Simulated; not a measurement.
# PrMg₃: single-point calculation

System: PrMg₃ (Pm-3m, 4 atoms in the cell).
Method: DFT PBE, scalar-relativistic, plane waves, PAW, no spin polarisation.

The structure was made by a generator, so it may or may not be a known phase. Figures and captions count atoms from 1; the log counts them from 0 in places.

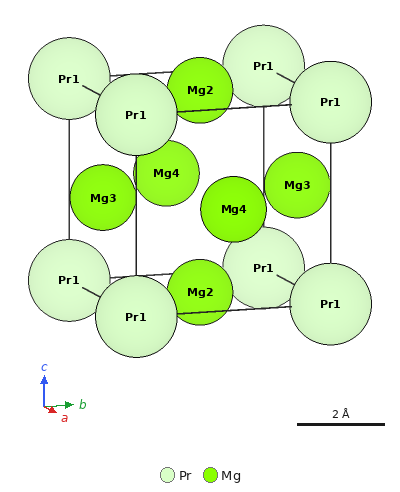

Fig. 1: The input geometry (spheres-only view of the cell of the calculation, seen slightly off an axis; atoms are numbered from 1 in the order of the input). An atom can appear more than once, as a periodic image.

## Input
```yaml
crystal:
  lattice:
    - [4.7669451, 0.0, 0.0]
    - [0.0, 4.7669451, 0.0]
    - [0.0, 0.0, 4.7669451]
  atoms:
    - { symbol: Pr, position: [0.0, 0.0, 0.0] }
    - { symbol: Mg, position: [0.5, 0.5, 0.0] }
    - { symbol: Mg, position: [0.5, 0.0, 0.5] }
    - { symbol: Mg, position: [0.0, 0.5, 0.5] }
basis:
  ecutwfc: 420
kpoints:
  mp_grid: { grid: [4, 4, 4] }
hamiltonian:
  xc: pbe
scf:
  occupations: { method: gaussian, width: 0.1 }
  lower_state_search: "off"
output:
  forces: true
  stress: true
  eigenvalues: true
```

Machine: 1 thread of Intel Xeon @ 2.90GHz (Ice Lake), 64 GiB of memory available, shared host.

Run as:
```bash
dft run input.yaml --threads 1 --pin off --max-ram 3072MiB --backend cpu --events-out ev --progress --plain --runs-dir out
```

## What the program printed
```
band count auto-derived: 31 (N_el = 43.0; filled up to band 22; 26 by the electrons, moments and atoms)
Engine: dft, x86_64-unknown-linux-gnu
Pseudopotentials: kind: paw
Pseudopotential: Pr, paw, valence charge 13, recommended cutoff 420 eV (normal), Pr.paw
Pseudopotential: Mg, paw, valence charge 10, recommended cutoff 420 eV (normal), Mg.paw
Functional definition: PBE
  parameter kappa = 0.804
  parameter beta = 0.06672455060314922
  exchange = pbe_x(kappa = kappa, mu = beta*pi^2/3)
  correlation = pbe_c(beta = beta)
Crystal: 4 atoms, lattice volume = 108.323 Å³
Basis set: ecut = 420 eV, 2103 PW (Γ), exchange–correlation on 64×64×64 points (8 copies of the dense FFT grid, shifted against one another)
Bands: 31, of which v1, the nominal top of the filled ones, is band 22 counted from 1 (21 counted from 0)
Symmetry: 48 space group operations
Space group: Pm-3m (ITA 221), of the structure as read, at distance tolerance 4.8e-5 Å
k-points: 10 of 64
Non-local potential: Pr, projectors of the file, l = 0: 3, l = 1: 2, l = 2: 2, l = 3: 3
Non-local potential: Mg, projectors of the file, l = 0: 3, l = 1: 2, l = 2: 1
PAW form: soft (Blöchl's): semilocal exchange-correlation on the pseudo side does not see the compensation charge
PAW one-centre angular grid: Pr, 590 points (default); XC on 64 Gauss nodes
PAW one-centre angular grid: Mg, 110 points (default); XC on 64 Gauss nodes
Initial density: superposition of atomic densities (neutral atoms: chi_scale 0, normalization atom), corrected by the library's trained network
Initial wavefunctions: pseudopotential atomic-orbital guess
Functional: x = pbe(κ = 0.804, μ = 0.2195149727645171), c = pbe(β = 0.06672455060314922)
SCF iter   1: F=—  HF=-12705.045464 eV  |F-HF|=—  |Δ(HF+E_count)|=         —  Δρ=2.28e-2  dr2=6.81e-1  ethr=1.77e-3  ⟨swp⟩=5.7  Hψ=1329  notcnv=0
preconditioner: auto → Kerker (q_TF=auto, 2.339 Å⁻¹)  [metal: Δε(μ)=0.036 eV  Ē_g=2.309 eV  σ=0.100 eV  W_gap=0.20  n_scr=26 (ndim 8)  ℏωp=11.8 eV  f_vac=0.000  D(μ)=25.43/eV (n_scr^D=484)]
SCF iter   2: F=—  HF=-12705.038236 eV  |F-HF|=—  |Δ(HF+E_count)|=   7.23e-3  Δρ=1.24e-2  dr2=2.13e-1  ethr=1.58e-3  ⟨swp⟩=1.1  Hψ=394  notcnv=0
SCF iter   3: F=—  HF=-12705.039496 eV  |F-HF|=—  |Δ(HF+E_count)|=   1.26e-3  Δρ=2.07e-3  dr2=2.09e-3  ethr=4.95e-4  ⟨swp⟩=1.1  Hψ=310  notcnv=0  defer=1
SCF iter   4: F=—  HF=-12705.040900 eV  |F-HF|=—  |Δ(HF+E_count)|=   1.40e-3  Δρ=1.97e-3  dr2=1.29e-3  ethr=4.87e-6  ⟨swp⟩=1.4  Hψ=313  notcnv=0  defer=1
SCF iter   5: F=—  HF=-12705.042455 eV  |F-HF|=—  |Δ(HF+E_count)|=   1.56e-3  Δρ=1.45e-3  dr2=1.84e-3  ethr=3.00e-6  ⟨swp⟩=1.0  Hψ=309  notcnv=0  defer=1
SCF iter   6: F=—  HF=-12705.042690 eV  |F-HF|=—  |Δ(HF+E_count)|=   2.35e-4  Δρ=2.71e-4  dr2=5.35e-5  ethr=3.00e-6  ⟨swp⟩=1.0  Hψ=309  notcnv=0  defer=1
SCF iter   7: F=—  HF=-12705.043025 eV  |F-HF|=—  |Δ(HF+E_count)|=   3.35e-4  Δρ=8.51e-5  dr2=6.20e-6  ethr=1.24e-7  ⟨swp⟩=1.3  Hψ=312  notcnv=0  defer=1
SCF iter   8: F=—  HF=-12705.043025 eV  |F-HF|=—  |Δ(HF+E_count)|=   3.29e-7  Δρ=4.62e-5  dr2=2.35e-6  ethr=1.44e-8  ⟨swp⟩=1.4  Hψ=313  notcnv=0  defer=1
SCF iter   9: F=—  HF=-12705.043025 eV  |F-HF|=—  |Δ(HF+E_count)|=   5.27e-8  Δρ=1.89e-5  dr2=4.55e-7  ethr=5.47e-9  ⟨swp⟩=1.2  Hψ=311  notcnv=0  defer=1
SCF iter  10: F=-12705.043025 eV  HF=-12705.043025 eV  |F-HF|=7.28e-10  |Δ(HF+E_count)|=   2.19e-8  Δρ=1.38e-6  dr2=2.08e-9  ethr=2.33e-10  ⟨swp⟩=4.5  Hψ=892  notcnv=0
SCF 1 converged in 10 iterations: F = -12705.043025 eV  dr2 = 2.08e-9
  greatest PAW one-centre occupation: 1.000 electrons in one spin orbital (limit 2), on the Mg atom at site 3 (counted from 0), in its partial waves of l = 0
```

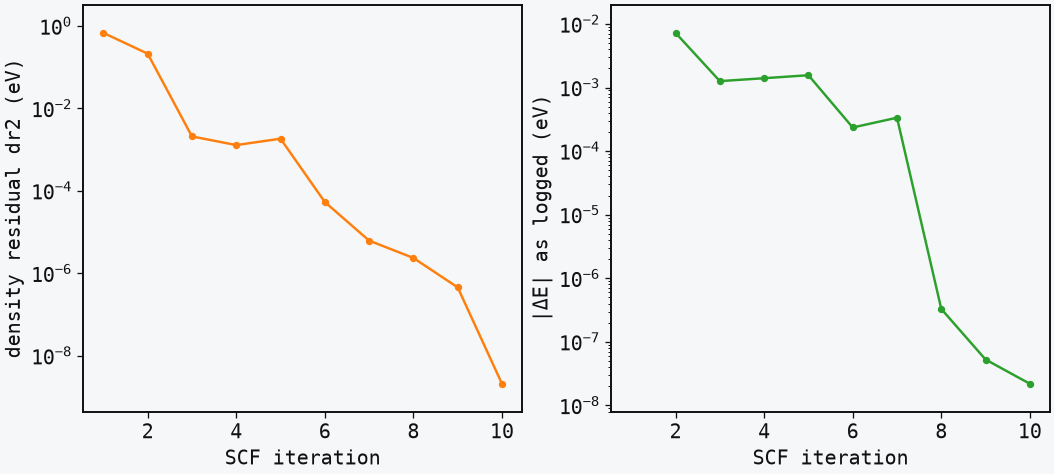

Fig. 2: Convergence of the self-consistent field: density residual dr2 and size of the energy change against the SCF iteration. The residual falls almost steadily, with no more than small rises.

```
SCF converged after 10 iterations
Free energy (F): -12705.043025 eV
Harris-Foulkes:  -12705.043025 eV  (|F-HF|=7.28e-10)
Internal energy: -12704.904064 eV  (E = F + TS)
E sigma→0 (E₀):  -12704.973545 eV
Entropy (-TS):   -0.138961 eV (-34.740 meV/atom)
Fermi energy:    7.044272 eV
--- Per-component energies (eV) ---
  E_band       = -1109.486504
  E_kinetic    = 567.607500
  E_local      = -5550.874518  (includes V_loc(G=0)·N_el)
  E_nonlocal   = 347.568246
  E_hartree    = 1982.144436
  E_xc         = -308.213986
  E_vxc        = -354.404403  (∫ρ·V_xc dr)
  E_paw        = -6519.154474  (= ΣΔE_a)
  E_vpaw       = -83.674027  (= ΣTr[D̂ρ^β])
  E_aug_tail   = -0.000004  (compensation charges beyond the density's cutoff)
  E_ewald      = -3223.981264
  E_smearing   = -0.138961  (= −TS)
  E_closure    = 0.000000  (closes the sum)
  Σ components = -12705.043025   (vs F -12705.043025, Δ=0.00e0)
--- Forces (eV/Å), atoms counted from 1 ---
  atom   1  Pr    -0.00000000     0.00000000     0.00000000
  atom   2  Mg     0.00000000     0.00000000     0.00000000
  atom   3  Mg     0.00000000    -0.00000000    -0.00000000
  atom   4  Mg     0.00000000    -0.00000000     0.00000000
  max |Σ_I F_I| component: 9.81e-29 eV/Å
--- Stress (GPa, compression-positive) ---
       -0.835914       0.000000       0.000000
        0.000000      -0.835914       0.000000
        0.000000       0.000000      -0.835914
  P = ⅓ Tr σ = -0.8359 GPa (-8.359 kbar)
--- Band table (eV; the first three rows and the last of 10) ---
  k-point 0: bands = ["-68.5601", "-68.5589", "-68.5589", "-35.3252", "-35.3252", "-35.3252", "-35.3104", "-35.3104", "-35.3104", "-35.3095", "-35.3095", "-35.3095", "-28.8487", "-10.8788", "-10.8788", "-10.8788", "1.4323", "6.0320", "6.0320", "6.9974", "6.9974", "6.9974", "7.1448", "7.1867", "7.1867", "7.1867", "8.1903", "8.1903", "8.1903", "8.9328", "8.9328"]
  k-point 1: bands = ["-68.5599", "-68.5590", "-68.5589", "-35.3246", "-35.3246", "-35.3241", "-35.3107", "-35.3107", "-35.3107", "-35.3104", "-35.3098", "-35.3098", "-28.8477", "-10.9136", "-10.8762", "-10.8762", "1.9151", "5.0335", "6.2833", "6.9954", "6.9954", "7.0471", "7.1326", "7.1569", "7.1885", "7.1885", "7.5476", "7.5476", "8.2797", "9.0642", "9.6289"]
  k-point 2: bands = ["-68.5597", "-68.5593", "-68.5589", "-35.3240", "-35.3240", "-35.3228", "-35.3121", "-35.3112", "-35.3112", "-35.3105", "-35.3099", "-35.3099", "-28.8467", "-10.9480", "-10.8736", "-10.8736", "3.1726", "3.2951", "6.6556", "6.9748", "6.9748", "7.0648", "7.1047", "7.1214", "7.1451", "7.1451", "7.2516", "7.2516", "9.2085", "9.8758", "9.9562"]
  k-point 9: bands = ["-68.5593", "-68.5593", "-68.5593", "-35.3322", "-35.3181", "-35.3181", "-35.3161", "-35.3161", "-35.3161", "-35.3064", "-35.3064", "-35.3064", "-28.8434", "-10.9285", "-10.9285", "-10.9285", "4.9055", "4.9055", "4.9055", "5.6516", "6.9430", "6.9430", "6.9430", "7.2626", "7.2626", "7.2626", "7.3221", "7.3802", "7.3802", "7.3802", "9.4501"]
```

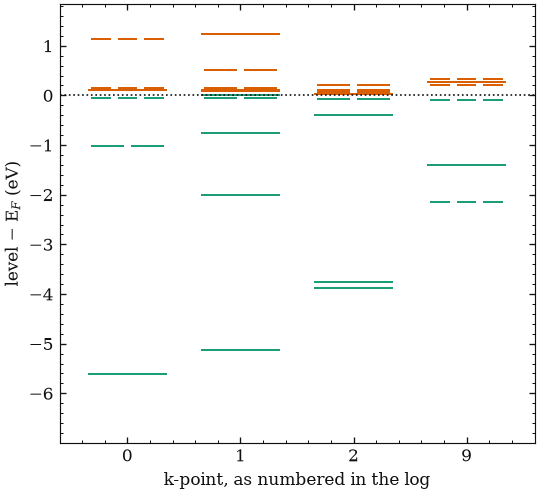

Fig. 3: Kohn–Sham levels near the Fermi level (dotted) at the few k-points that the log prints; levels within 0.02 eV of each other stand side by side. The system is metallic on the full mesh.

## Results in brief

```csv
quantity,value
outcome,converged
space group (tolerance 0.01 Å),Pm-3m (221)
electrons treated,43
free energy,−12705.0430 eV
Fermi energy,7.044 eV
gap on the k-point mesh,none (metallic)
pressure,−0.84 GPa
largest force (length of the vector),under 0.001 eV/Å
wall time,1.5 s
peak memory,0.37 GiB
```

## Remarks

The f shell of Pr is treated without spin polarisation, U or localised f states, so volume, moduli and energies can differ much from those of the real material.
